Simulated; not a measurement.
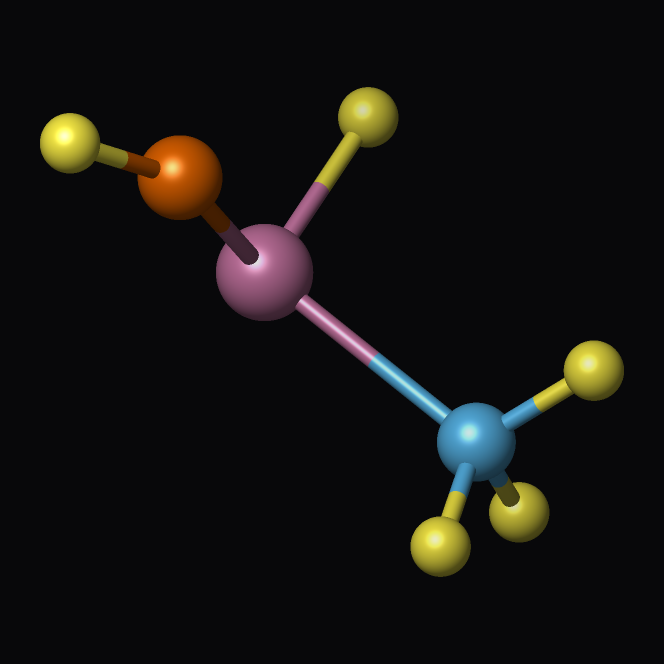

Rendered structure (ball-and-stick style). Every bond is drawn as one stick, whatever its order. Colours: boron orange, silicon pink, nitrogen blue, hydrogen yellow.

State: charge +1, singlet. The geometry was computed by an optimisation with PBE0-D4/def2-TZVP. No frequency run is at hand to confirm it as a minimum.

Q: Count the atoms of each element.

A: BH₅NSi⁺, 8 atoms: 1 boron, 5 hydrogen, 1 nitrogen and 1 silicon.

Q: How many sets of symmetry-equivalent atoms are there?

A: 8: 1 B, 1 Si, 1 N, 1 H, 1 H, 1 H, 1 H, 1 H.

Q: Which point group does it belong to?

A: C1.

Cost: the PBE0-D4/def2-TZVP run behind this (8 atoms in its input) took 15 s on 2 threads of Arm Neoverse V1. The host was shared, and the program was a development build.
